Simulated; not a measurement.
# AlGaAs2 (zincblende [001] superlattice): the gap up the ladder of methods

Aim: the gap of AlGaAs2 (zincblende [001] superlattice) at several levels of theory on one structure, with the time that each takes.

Calculated with an electronic-structure code; density functionals, hybrids and G0W0, plane waves, PAW.

### Step 1. The structure

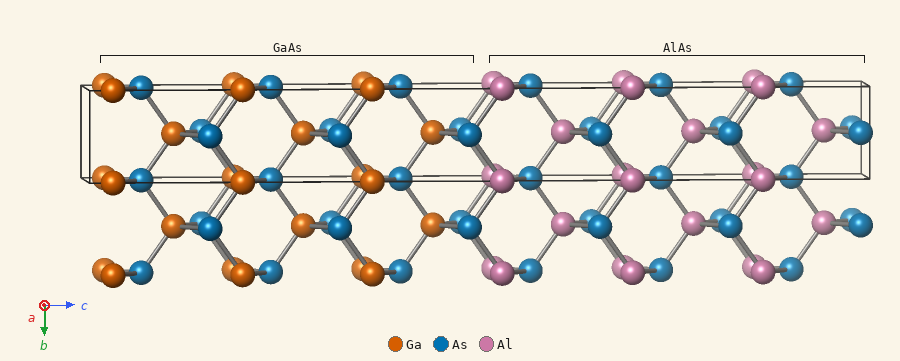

The starting structure, seen from the side, with the c axis across the page (gallium orange, arsenic blue, aluminium pink). 1×2×1 cells are drawn. Some periodic images of atoms are drawn too.

The cell holds 24 atoms: 6 Ga, 12 As and 6 Al. Its edges and angles: a = 4.012 Å, b = 4.012 Å, c = 33.928 Å, α = 90.0°, β = 90.0°, γ = 90.0°. It derives from GaAs. Regions: GaAs, 12 atoms (6 Ga and 6 As); AlAs, 12 atoms (6 Al and 6 As). The structure's axis is c.

The structure was relaxed with PBEsol. The runs that relaxed it are not among those shown. The default PAW set here is soft_1. Its files were made with PBE; for other functionals the partial waves and projectors stay those of PBE.

### Step 2. PBEsol on the 6×6×2 mesh

Levels along a band path and on the mesh show where this functional puts the band edges.

This step: DFT, PBEsol, plane waves, PAW.

File input.yaml:

```yaml
crystal:
  lattice:
    - [4.0116911607, 0.0, 0.0]
    - [0.0, 4.0117021963, 0.0]
    - [0.0, 0.0, 33.9276930296]
  atoms:
    - { symbol: Ga, position: [0.0, 0.0, 0.0211515738] }
    - { symbol: As, position: [0.5, 0.0, 0.0626994558] }
    - { symbol: Ga, position: [0.5, 0.5, 0.1042317832] }
    - { symbol: As, position: [0.0, 0.5, 0.1457776209] }
    - { symbol: Ga, position: [0.0, 0.0, 0.1873287642] }
    - { symbol: As, position: [0.5, 0.0, 0.2288787693] }
    - { symbol: Ga, position: [0.5, 0.5, 0.2704285989] }
    - { symbol: As, position: [0.0, 0.5, 0.3119798488] }
    - { symbol: Ga, position: [0.0, 0.0, 0.3535255829] }
    - { symbol: As, position: [0.5, 0.0, 0.3950582825] }
    - { symbol: Ga, position: [0.5, 0.5, 0.4366063146] }
    - { symbol: As, position: [0.0, 0.5, 0.4783031048] }
    - { symbol: Al, position: [0.0, 0.0, 0.5199538592] }
    - { symbol: As, position: [0.5, 0.0, 0.561730503] }
    - { symbol: Al, position: [0.5, 0.5, 0.603517882] }
    - { symbol: As, position: [0.0, 0.5, 0.6453092282] }
    - { symbol: Al, position: [0.0, 0.0, 0.6870934764] }
    - { symbol: As, position: [0.5, 0.0, 0.7288794005] }
    - { symbol: Al, position: [0.5, 0.5, 0.7706651838] }
    - { symbol: As, position: [0.0, 0.5, 0.812449601] }
    - { symbol: Al, position: [0.0, 0.0, 0.8542407918] }
    - { symbol: As, position: [0.5, 0.0, 0.8960282068] }
    - { symbol: Al, position: [0.5, 0.5, 0.937804448] }
    - { symbol: As, position: [0.0, 0.5, 0.9794550753] }
kpoints:
  mp_grid: { grid: [6, 6, 2] }
  band_path:
    path:
      - [[0.0, 0.0, 0.0], [0.5, 0.0, 0.0], [0.5, 0.5, 0.0], [0.0, 0.5, 0.0], [0.0, 0.0, 0.0], [0.0, 0.0, 0.5], [0.5, 0.0, 0.5], [0.5, 0.5, 0.5], [0.0, 0.5, 0.5], [0.0, 0.0, 0.5]]
      - [[0.5, 0.0, 0.0], [0.5, 0.0, 0.5]]
      - [[0.0, 0.5, 0.0], [0.0, 0.5, 0.5]]
      - [[0.5, 0.5, 0.0], [0.5, 0.5, 0.5]]
    npoints: 10
hamiltonian:
  xc: pbesol
  pseudopotentials: { kind: paw, paw: { folder: "./paw" } }
scf:
  occupations: { method: fermi_dirac, width: 0.02 }
  n_extra_bands: 12
output:
  eigenvalues: true
  forces: true
  stress: true
  write_density: true
  write_potential: true
  elf: true
  volumetric_format: npy
```

The run is started by

```console
> dft run input.yaml --threads 3 --pin off --max-ram 92160MiB --backend cuda --events-out ev --progress --plain --runs-dir out --devices 1 --max-vram 13GiB
```

Numbers of over 12 decimals in the logs are rounded to 6 here.

What it wrote:

```text
Warning: the atoms were moved onto the symmetric positions of the space group found under crystal.symmetry.tolerance 1.0e-5 (fractional; no operation is sought that the atoms, as they stand in a round, miss by more than twice it, and no atom is moved by as much as it), and the run uses the moved positions. Before a round's move an operation carried an atom to 2.54e-5 Å from where it should land, the largest such dist [...]
Warning: <dir> the record states the generating functional pbe (its physics header spells it `PBE`), which answers neither for hamiltonian.xc's functional nor for the pbesol family's — results may be inconsistent (PPs are generated against a specific XC)
Warning: <dir> the record states the generating functional pbe (its physics header spells it `PBE`), which answers neither for hamiltonian.xc's functional nor for the pbesol family's — results may be inconsistent (PPs are generated against a specific XC)
Warning: <dir> the record states the generating functional pbe (its physics header spells it `PBE`), which answers neither for hamiltonian.xc's functional nor for the pbesol family's — results may be inconsistent (PPs are generated against a specific XC)
scf.n_extra_bands = 12 over 138 filled bands (N_el = 276.0): the run solves 150 bands
GPUs: using 1 of 1 available (devices: 1).
Engine: dft, x86_64-unknown-linux-gnu
Pseudopotentials: kind: paw
Pseudopotential: Ga, paw, valence charge 13, recommended cutoff 420 eV (normal), <dir>
Pseudopotential: As, paw, valence charge 15, recommended cutoff 420 eV (normal), <dir>
Pseudopotential: Al, paw, valence charge 3, recommended cutoff 420 eV (normal), <dir>
Functional definition: PBEsol
  exchange = pbesol_x
  correlation = pbesol_c
device memory: the entry about to start is reckoned to put 8.4 GiB on a device that reports 25.4 GiB free (of which the cap on the GPU budget leaves the run 13.0 GiB)
GPU FFT provider: cuFFT
GPU libraries: cuBLAS 13.8.2, cuFFT 12.4.0, cuSOLVER 12.3.4
Crystal: 24 atoms, lattice volume = 546.022 Å³
Basis set: ecut = 420 eV, 10617 PW (Γ), exchange–correlation on 54×54×480 points (8 copies of the dense FFT grid, shifted against one another)
Bands: 150, of which v1, the nominal top of the filled ones, is band 138 counted from 1 (137 counted from 0)
Symmetry: 8 space group operations
Space group: P-4m2 (ITA 115), of the structure as read, at distance tolerance 8.2e-5 Å
k-points: 20 of 72
Non-local potential: Ga, projectors of the file, l = 0: 2, l = 1: 2, l = 2: 3, l = 3: 1
Non-local potential: As, projectors of the file, l = 0: 2, l = 1: 2, l = 2: 3, l = 3: 1
Non-local potential: Al, projectors of the file, l = 0: 2, l = 1: 2, l = 2: 1
PAW form: soft (Blöchl's): semilocal exchange-correlation on the pseudo side does not see the compensation charge
PAW frozen core: Ga, regenerated for the run's functional, and the local potential with it (the file was generated under x = pbe(κ = 0.804, μ = 0.219515), c = pbe(β = 0.066725))
PAW frozen core: As, regenerated for the run's functional, and the local potential with it (the file was generated under x = pbe(κ = 0.804, μ = 0.219515), c = pbe(β = 0.066725))
PAW frozen core: Al, regenerated for the run's functional, and the local potential with it (the file was generated under x = pbe(κ = 0.804, μ = 0.219515), c = pbe(β = 0.066725))
PAW one-centre angular grid: Ga, 590 points (default); XC on 64 Gauss nodes
PAW one-centre angular grid: As, 590 points (default); XC on 64 Gauss nodes
PAW one-centre angular grid: Al, 110 points (default); XC on 64 Gauss nodes
Initial density: superposition of atomic densities (chi_scale 0.1, normalization cell, long waves 62 % of neutral atoms (reshape's long-wave potential 1.62 eV rms, cloud 2.41 Å wide))
Initial wavefunctions: pseudopotential atomic-orbital guess
GPU buffer pool allocated for 174960 grid points (all kernels)
[...]
SCF iter   2: F=—  HF=-83372.482799 eV  |F-HF|=—  |Δ(HF+E_count)|=    1.30e0  Δρ=2.27e-2  dr2=2.43e0  ethr=3.02e-3  ⟨swp⟩=2.0  Hψ=3810  notcnv=0  defer=107
SCF iter   3: F=—  HF=-83371.883573 eV  |F-HF|=—  |Δ(HF+E_count)|=   5.99e-1  Δρ=4.26e-3  dr2=1.06e-1  ethr=8.81e-4  ⟨swp⟩=3.3  Hψ=5288  notcnv=0  defer=119
SCF iter   4: F=—  HF=-83371.834760 eV  |F-HF|=—  |Δ(HF+E_count)|=   4.88e-2  Δρ=2.36e-3  dr2=2.14e-2  ethr=3.83e-5  ⟨swp⟩=3.4  Hψ=5578  notcnv=0  defer=120
SCF iter   5: F=—  HF=-83371.835868 eV  |F-HF|=—  |Δ(HF+E_count)|=   1.11e-3  Δρ=7.78e-4  dr2=3.70e-3  ethr=7.74e-6  ⟨swp⟩=2.0  Hψ=4594  notcnv=0  defer=123
SCF iter   6: F=—  HF=-83371.838772 eV  |F-HF|=—  |Δ(HF+E_count)|=   2.90e-3  Δρ=1.59e-4  dr2=2.24e-4  ethr=1.34e-6  ⟨swp⟩=2.0  Hψ=4994  notcnv=0  defer=123
SCF iter   7: F=—  HF=-83371.838083 eV  |F-HF|=—  |Δ(HF+E_count)|=   6.89e-4  Δρ=7.69e-5  dr2=2.64e-5  ethr=8.11e-8  ⟨swp⟩=2.0  Hψ=5137  notcnv=0  defer=123
SCF iter   8: F=—  HF=-83371.839109 eV  |F-HF|=—  |Δ(HF+E_count)|=   1.03e-3  Δρ=1.63e-5  dr2=2.50e-6  ethr=9.56e-9  ⟨swp⟩=2.0  Hψ=5009  notcnv=0  defer=123
SCF iter   9: F=—  HF=-83371.839111 eV  |F-HF|=—  |Δ(HF+E_count)|=   1.16e-6  Δρ=4.95e-6  dr2=2.54e-7  ethr=9.07e-10  ⟨swp⟩=2.0  Hψ=4437  notcnv=0  defer=123
SCF iter  10: F=-83371.839111 eV  HF=-83371.839111 eV  |F-HF|=1.96e-8  |Δ(HF+E_count)|=   1.00e-8  Δρ=2.24e-6  dr2=2.25e-8  ethr=3.62e-11  ⟨swp⟩=14.7  Hψ=26381  notcnv=0
SCF 1 converged in 10 iterations: F = -83371.839111 eV  dr2 = 2.25e-8
[...]
device memory: the entry about to start is reckoned to put 9.0 GiB on a device that reports 51.0 GiB free (of which the cap on the GPU budget leaves the run 13.0 GiB)
NSCF: frozen V_eff on 124 k-points
SCF converged after 10 iterations
Free energy (F): -83371.839111 eV
Harris-Foulkes:  -83371.839111 eV  (|F-HF|=1.96e-8)
Internal energy: -83371.839111 eV  (E = F + TS)
E sigma→0 (E₀):  -83371.839111 eV
Fermi energy:    7.419010 eV
--- Per-component energies (eV) ---
  E_band       = -3634.555836
  E_kinetic    = 1982.970276
  E_local      = -66447.232160  (includes V_loc(G=0)·N_el)
  E_nonlocal   = -5195.185668
  E_hartree    = 35623.137168
  E_xc         = -1441.234143
  E_vxc        = -1397.463704  (∫ρ·V_xc dr)
  E_paw        = -38107.497792  (= ΣΔE_a)
  E_vpaw       = -3823.914337  (= ΣTr[D̂ρ^β])
  E_aug_tail   = -0.001602  (compensation charges beyond the density's cutoff)
  E_ewald      = -9803.685061
  E_core_change = 16.889871  (= ΣΔE_core)
  E_smearing   = -0.000000  (= −TS)
  E_closure    = -0.000000  (closes the sum)
  Σ components = -83371.839111   (vs F -83371.839111, Δ=0.00e0)
--- Forces (eV/Å), atoms counted from 1 ---
  atom   1  Ga     0.00000000     0.00000000    -0.00036560
  atom   2  As    -0.00000000     0.00000000    -0.00053212
  atom   3  Ga     0.00000000     0.00000000     0.00022106
  atom   4  As    -0.00000000     0.00000000    -0.00006855
  atom   5  Ga    -0.00000000     0.00000000     0.00004248
  atom   6  As     0.00000000     0.00000000     0.00000000
  atom   7  Ga    -0.00000000     0.00000000    -0.00004248
  atom   8  As    -0.00000000     0.00000000     0.00006855
  atom   9  Ga     0.00000000     0.00000000    -0.00022106
  atom  10  As    -0.00000000     0.00000000     0.00053212
  atom  11  Ga     0.00000000     0.00000000     0.00036560
  atom  12  As    -0.00000000     0.00000000     0.00060312
  atom  13  Al     0.00000000     0.00000000    -0.00101444
  atom  14  As    -0.00000000     0.00000000     0.00074260
[...]
atom  20  As     0.00000000     0.00000000    -0.00012063
  atom  21  Al    -0.00000000     0.00000000     0.00029934
  atom  22  As     0.00000000     0.00000000    -0.00074260
  atom  23  Al    -0.00000000     0.00000000     0.00101444
  atom  24  As     0.00000000     0.00000000    -0.00060312
  max |Σ_I F_I| component: 3.79e-28 eV/Å
--- Stress (GPa, compression-positive) ---
        0.009338       0.000000       0.000000
        0.000000       0.009338       0.000000
        0.000000       0.000000       0.006246
  P = ⅓ Tr σ = 0.0083 GPa (0.083 kbar)
--- Band table (eV; the first three rows and the last of 20) ---
  k-point 0: bands = [... 134 lower, 6.5772, 6.8766, 6.9365, 6.9365, 7.8783, 8.0275, 8.2145, 8.4131, ... 8 higher]
  k-point 1: bands = [... 134 lower, 6.6553, 6.6701, 6.9244, 6.9244, 8.0140, 8.0419, 8.2485, 8.4228, ... 8 higher]
  k-point 2: bands = [... 134 lower, 6.5444, 6.5565, 6.5989, 6.8417, 8.5051, 8.6784, 8.7587, 8.7711, ... 8 higher]
  k-point 19: bands = [... 134 lower, 4.3629, 4.3669, 4.3742, 4.3794, 8.1337, 8.1621, 8.4571, 8.4593, ... 8 higher]
```

The job ended after 40 s (1 × NVIDIA H100 80GB HBM3 (shared by 6 runs) with 3 threads of AMD EPYC 7R13 (Zen 3), shared host; peak memory 1.7 GiB; 37 s of CPU time).

Reading the cycles: dr2 is the Hartree energy of the density residual (eV), the measure of convergence; HF is the Harris–Foulkes estimate of the energy, which meets the free energy F at convergence.

This step gave:

- pressure: 0.008308 GPa
- filled bands: 138
- gap: 0.9418 eV
- valence top at: Γ
- conduction bottom at: Γ
- least direct gap: 0.9418 eV

Over mesh and path the gap is 0.942 eV, direct, at k = Γ. The program's warnings for this run: pseudo functional mismatch; structure snapped to symmetry.

### Step 3. PBEsol+SOC on the 6×6×2 mesh

This run has two-component orbitals with spin-orbit coupling.

This step: DFT, PBEsol with spin-orbit coupling, plane waves, PAW.

input.yaml, as its differences from that of step 2:

```diff
@@ -34,13 +34,20 @@
     path:
-      - [[0.0, 0.0, 0.0], [0.5, 0.0, 0.0], [0.5, 0.5, 0.0], [0.0, 0.5, 0.0], [0.0, 0.0, 0.0], [0.0, 0.0, 0.5], [0.5, 0.0, 0.5], [0.5, 0.5, 0.5], [0.0, 0.5, 0.5], [0.0, 0.0, 0.5]]
-      - [[0.5, 0.0, 0.0], [0.5, 0.0, 0.5]]
-      - [[0.0, 0.5, 0.0], [0.0, 0.5, 0.5]]
-      - [[0.5, 0.5, 0.0], [0.5, 0.5, 0.5]]
-    npoints: 10
+      - [0.0, 0.0, 0.0]
+      - [0.5, 0.0, 0.0]
+      - [0.5, 0.5, 0.0]
+      - [0.0, 0.5, 0.0]
+      - [0.0, 0.0, 0.5]
+      - [0.5, 0.0, 0.5]
+      - [0.5, 0.5, 0.5]
+      - [0.0, 0.5, 0.5]
+    npoints: 1
 hamiltonian:
   xc: pbesol
-  pseudopotentials: { kind: paw, paw: { folder: "./paw" } }
+  pseudopotentials: { kind: paw_fr, paw: { folder: "./paw" } }
 scf:
   occupations: { method: fermi_dirac, width: 0.02 }
-  n_extra_bands: 12
+  n_extra_bands: 24
+magnetization:
+  noncollinear: true
+  spin_orbit: true
 output:
@@ -49,5 +56 @@
   stress: true
-  write_density: true
-  write_potential: true
-  elf: true
-  volumetric_format: npy
```

What it wrote:

```text
[...]
GPUs: using 1 of 1 available (devices: 1).
[...]
non-collinear run that drives no moment, with spin-orbit: no starting moment large enough to seed its density (crystal.atoms[].spin), no starting occupations that ask for one, no magnetisation constraint and no magnetic field, so the semilocal B_xc is pinned to zero
[...]
GPU FFT provider: cuFFT
GPU libraries: cuBLAS 13.8.2, cuFFT 12.4.0, cuSOLVER 12.3.4
Crystal: 24 atoms, lattice volume = 546.022 Å³
Basis set: ecut = 420 eV, 10617 PW (Γ), exchange–correlation on 54×54×480 points (8 copies of the dense FFT grid, shifted against one another)
Bands: 300, of which v1, the nominal top of the filled ones, is band 276 counted from 1 (275 counted from 0)
Symmetry: 8 space group operations + 8 with time reversal
[...]
k-points: 20 of 72
[...]
atom   8  As    -0.00000000     0.00000000     0.00008947
[...]
atom  21  Al     0.00000000     0.00000000     0.00029740
  atom  22  As    -0.00000000     0.00000000    -0.00075234
  atom  23  Al     0.00000000     0.00000000     0.00103328
  atom  24  As     0.00000000     0.00000000    -0.00017935
  max |Σ_I F_I| component: 1.08e-19 eV/Å
--- Stress (GPa, compression-positive) ---
        0.004063       0.000000       0.000000
        0.000000       0.004063       0.000000
        0.000000       0.000000       0.001867
  P = ⅓ Tr σ = 0.0033 GPa (0.033 kbar)
--- Band table (eV; the first three rows and the last of 20) ---
  k-point 0: bands = [... 272 lower, 6.9967, 6.9967, 7.0417, 7.0417, 7.8807, 7.8807, 8.0270, 8.0270, ... 20 higher]
  k-point 1: bands = [... 272 lower, 6.8941, 6.8941, 7.0286, 7.0286, 8.0134, 8.0134, 8.0461, 8.0461, ... 20 higher]
  k-point 2: bands = [... 272 lower, 6.6519, 6.6640, 6.8660, 6.8702, 8.4997, 8.5090, 8.6741, 8.6816, ... 20 higher]
  k-point 19: bands = [... 272 lower, 4.4264, 4.4264, 4.4284, 4.4284, 8.1328, 8.1328, 8.1613, 8.1613, ... 20 higher]
[key lines of the parts left out:]
SCF converged after 11 iterations
Magnetization: |M| = 0.0000 μB,  M = (+0.0000, +0.0000, +0.0000) μB
Free energy (F): -83373.750835 eV
Fermi energy:    7.466064 eV
```

It took 24 s on 1 × NVIDIA H100 80GB HBM3 (shared by 6 runs) with 3 threads; peak memory 2 GiB.

This step gave:

| Property | Result |
| --- | --- |
| pressure | 0.003331 GPa |
| gap | 0.8390 eV |
| valence top at | Γ |
| conduction bottom at | Γ |
| least direct gap | 0.8390 eV |

Over mesh and listed points the gap is 0.839 eV, direct, at k = Γ. PBEsol+SOC against PBEsol: 0.839 − 0.942 = −0.103 eV, with the same mesh, set of files (read in its fully relativistic form for the spin-orbit run) and cutoff, and both edges at the same k points. The spin-orbit run sees mesh and listed points alone, so its gap is an upper bound: the coupling can move an edge off these points, the more so as this crystal has no centre of inversion, and the change over the zone, its sign included where it is small, is not known. The program's warnings for this run: pseudo functional mismatch; structure snapped to symmetry.

### Step 4. HSE06 on the 4×4×1 mesh

HSE06 mixes in a quarter of exact exchange at short range.

This step: DFT, HSE06, plane waves, PAW.

input.yaml, as its differences from that of step 3:

```diff
@@ -31,3 +31,3 @@
 kpoints:
-  mp_grid: { grid: [6, 6, 2] }
+  mp_grid: { grid: [4, 4, 1] }
   band_path:
@@ -44,13 +44,12 @@
 hamiltonian:
-  xc: pbesol
-  pseudopotentials: { kind: paw_fr, paw: { folder: "./paw" } }
+  xc: hse06
+  pseudopotentials: { kind: paw, paw: { folder: "./paw" } }
 scf:
-  occupations: { method: fermi_dirac, width: 0.02 }
-  n_extra_bands: 24
-magnetization:
-  noncollinear: true
-  spin_orbit: true
+  occupations: { method: fixed }
+  n_extra_bands: 12
 output:
   eigenvalues: true
-  forces: true
-  stress: true
+  write_density: true
+  write_potential: true
+  elf: true
+  volumetric_format: npy
```

What it wrote:

```text
[...]
GPUs: using 1 of 1 available (devices: 1).
[...]
davidson cushion auto → on  (no smearing: the cushion is to keep the highest requested band from converging to the state above it; pin scf.eigensolver.cushion to override)
[...]
GPU FFT provider: cuFFT
GPU libraries: cuBLAS 13.8.2, cuFFT 12.4.0, cuSOLVER 12.3.4
Crystal: 24 atoms, lattice volume = 546.022 Å³
Basis set: ecut = 420 eV, 10617 PW (Γ)
[...]
E sigma→0 (E₀):  -84227.257283 eV
Fermi energy:    6.634345 eV
[...]
--- Band table (eV; the first three rows and the last of 6) ---
  k-point 0: bands = [... 134 lower, 6.2532, 6.6037, 6.6343, 6.6343, 8.4294, 8.5472, 8.6475, 8.8450, ... 8 higher]
  k-point 1: bands = [... 134 lower, 5.9246, 6.0057, 6.1343, 6.3797, 9.1796, 9.2607, 9.2958, 9.4468, ... 8 higher]
  k-point 2: bands = [... 134 lower, 5.5098, 5.5153, 5.5200, 5.5211, 8.7336, 8.7554, 9.3549, 9.3715, ... 8 higher]
  k-point 5: bands = [... 134 lower, 3.9170, 3.9196, 3.9239, 3.9239, 8.5143, 8.5374, 9.0928, 9.1308, ... 8 higher]
[key lines of the parts left out:]
Free energy (F): -84227.257283 eV
```

Wall time 3.2 min (1 × NVIDIA H100 80GB HBM3 (shared by 6 runs) with 3 threads); peak memory 2.7 GiB; 6.5 min of CPU time.

Numbers from this step:

| Property | Result |
| --- | --- |
| gap | 1.795 eV |
| valence top at | Γ |
| conduction bottom at | Γ |
| least direct gap | 1.795 eV |
| exact-exchange fraction | 0.25 |

Over mesh and listed points the gap is 1.795 eV, direct, at k = Γ. HSE06 against PBEsol: 1.795 − 0.942 = +0.853 eV. The runs also differ in mesh (6×6×2 and 4×4×1), so how much of this comes from the functional alone is not known. The program's warnings for this run: metallic iterate; structure snapped to symmetry.

(Continued in part 2 of 2.)

[Paths, hosts, dates, memory and timing lines, banners, echoed tables and standing remarks are left out of the program output.]

[Logs are printed without paths, hosts, clocks, repeated set-up lines and the standing remarks that a program may print on its own settings, such as how far it seeks lower states.]

[Runs of the session that timed out or met a known fault of the program may be left out.]

[Cells called generated may have been cut or substituted from an entry of the Crystallography Open Database or the Materials Project.]

[Hosts, paths, dates, database ids (printed as entryN), source tags and the programs' standing remarks are cut or masked in the printed files.]

[Where an RPA ε∞ is given, it is that of the G0W0 mesh and is not shown converged in it. Names of k-points follow the symmetry that the program found, which can be lower than the space group named. Band edges on a path are those of the sampled points; other points can move an edge, and change direct to indirect where valleys lie close.]

[Hybrid gaps are those of their k-mesh and are not shown converged in it.]
